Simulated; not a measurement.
# C3H7Cl2InO (SMILES CC(C)[O][In]([Cl])[Cl]): what the fields show

```yaml
atoms:
  - { symbol: C, position_ang: [-0.4605, 0.4932, 1.2110] }
  - { symbol: C, position_ang: [-0.3101, -0.4132, 0.0048] }
  - { symbol: C, position_ang: [-0.2083, -1.8725, 0.3984] }
  - { symbol: O, position_ang: [0.8733, -0.1014, -0.7205] }
  - { symbol: In, position_ang: [1.0504, 1.5890, -1.6934] }
  - { symbol: Cl, position_ang: [-0.7869, 2.9546, -2.0044] }
  - { symbol: Cl, position_ang: [3.0732, 2.1745, -2.6039] }
  - { symbol: H, position_ang: [-0.5696, 1.5396, 0.9062] }
  - { symbol: H, position_ang: [-1.3482, 0.2320, 1.7921] }
  - { symbol: H, position_ang: [0.4162, 0.4056, 1.8579] }
  - { symbol: H, position_ang: [-1.1914, -0.2853, -0.6411] }
  - { symbol: H, position_ang: [-1.1059, -2.1912, 0.9339] }
  - { symbol: H, position_ang: [-0.0903, -2.4986, -0.4872] }
  - { symbol: H, position_ang: [0.6581, -2.0264, 1.0461] }
```

Geometry: PBE0-D4/def2-TZVP; core potentials replace the inner electrons of In.

The calculation used RKS PBE0-D4/def2-TZVPP.

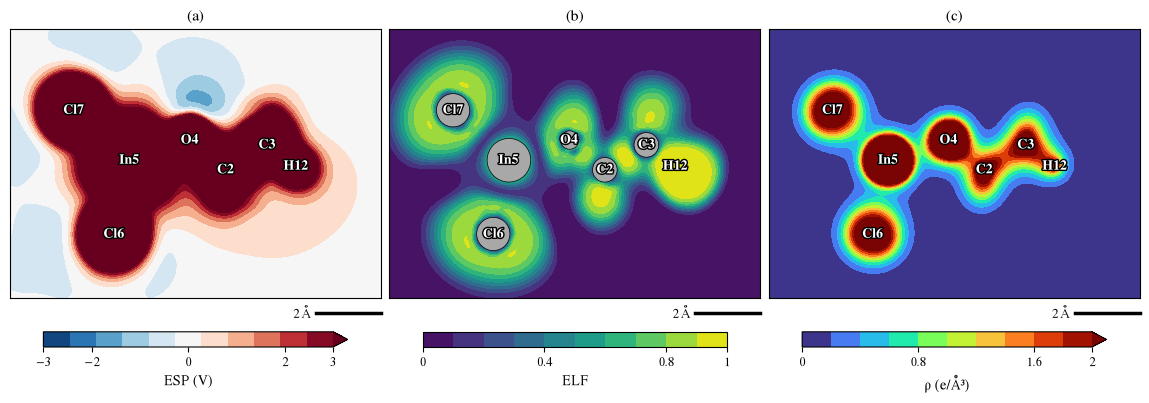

Figure 1. (a) electrostatic potential; (b) ELF; (c) electron density on the plane of atoms O4, In5 and Cl7. Grey discs cover the atomic cores in the ELF map.

Question: Describe what can be read from this map.

Answer: Atoms in the plane: C, O, In, Cl and H. C–O (1.42 Å): ρ is about 2 e/Å³ halfway, with its minimum of 1.7 e/Å³ about 0.5 Å from C; the ELF peaks at about 0.85 between the atoms; a shared but strongly polarised pair. C–C (1.51 Å): ρ is about 1.7 e/Å³ halfway; the ELF peaks at about 0.95 between the atoms: a covalent bond. In–O (1.96 Å): ρ is about 0.85 e/Å³ halfway; the ELF peaks at about 0.80 in the valence shell of O, 0.5 Å from its nucleus, and drops to about 0.15 between the two atoms. In–Cl (2.29 Å): ρ at the midpoint is about 0.63 e/Å³; the ELF peaks at about 0.80 in the valence shell of Cl, 0.8 Å from its nucleus, and drops to about 0.15 between the two atoms. C–H (1.09 Å): the density is about 2 e/Å³ at the midpoint; the ELF climbs to about 1 towards the hydrogen, as it does in any bond to H (a covalent bond by its length). The ELF also peaks beside Cl6, Cl7 and O4, away from the bonds: lone-pair regions. In this plane, outside the dense part of the molecule, the potential is most negative (−1.6 V) near O4.

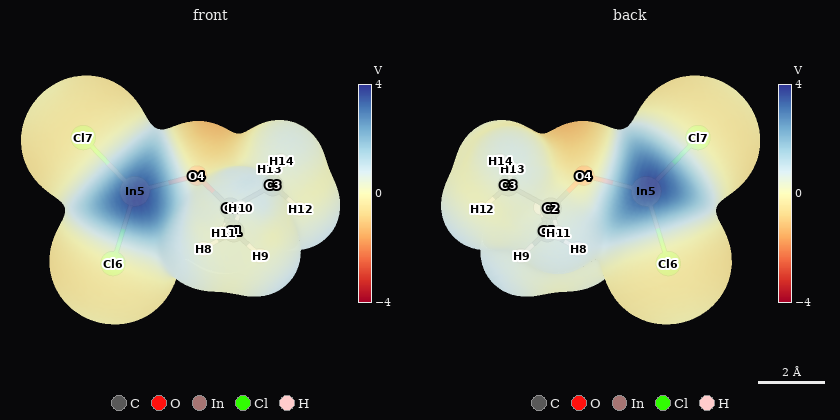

Figure 2. The electrostatic potential painted on the density surface at 0.002 e/bohr³, seen from the front and from behind; the colour scale runs from red (negative) to blue (positive).

Question: Which sites attract a positive test charge, and which a negative one?

Answer: A positive charge is drawn to the negative regions and a negative charge to the positive ones. The most negative region (about −1.2 V) lies over O4, the most positive (about +3.5 V) over In5. O4 is a likely acceptor of a hydrogen bond.

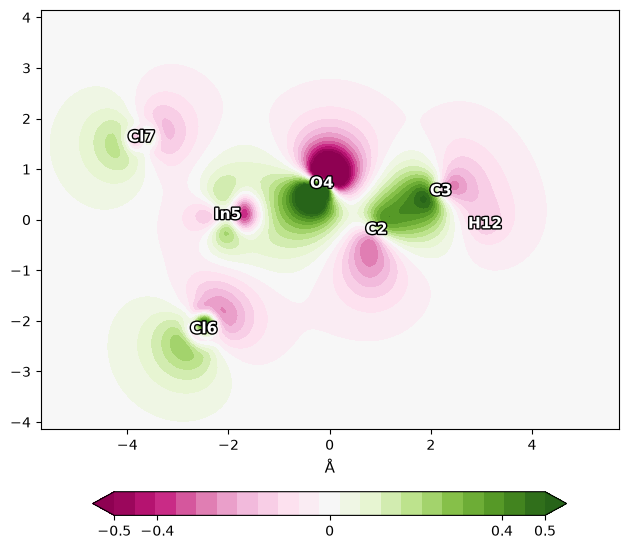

Figure 3. The HOMO−1 on the plane of atoms O4, In5 and Cl7 (values in Å⁻³ᐟ²; the overall sign is arbitrary).

Question: What is the character of this orbital?

Answer: By Hirshfeld shares it lies mainly on O4 (about 40 %), C2 (about 10 %), C3 (about 10 %), Cl6 (about 10 %) and In5 (about 10 %). Its energy is −8.44 eV.

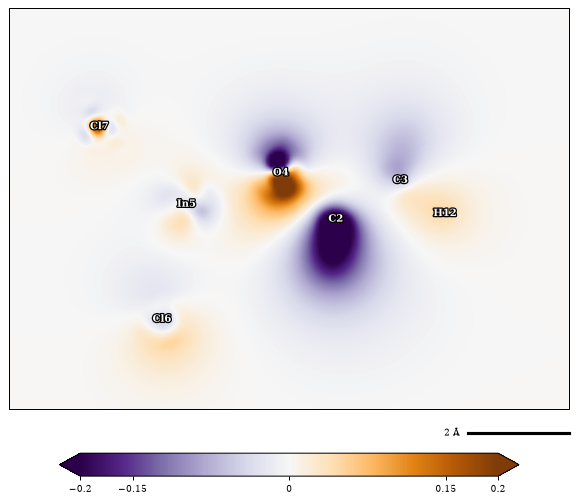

Figure 4. The HOMO on the plane of atoms O4, In5 and Cl7 (values in Å⁻³ᐟ²; the overall sign is arbitrary).

Question: What is the character of this orbital?

Answer: Its weight (Hirshfeld) is mainly on O4 (about 55 %), C2 (about 15 %), C1 (about 10 %), H11 (about 5 %) and In5 (about 5 %). Its energy is −8.16 eV.

The PBE0-D4/def2-TZVPP single point behind this (14 atoms in its input) took 12 s (wall time) on 4 threads of Arm Neoverse V2. Launch command: `dft run in.yaml --threads 4 --pin off --events-out ev --progress --plain --max-ram 11315MiB`. The host was shared with other jobs. The program was a development build.
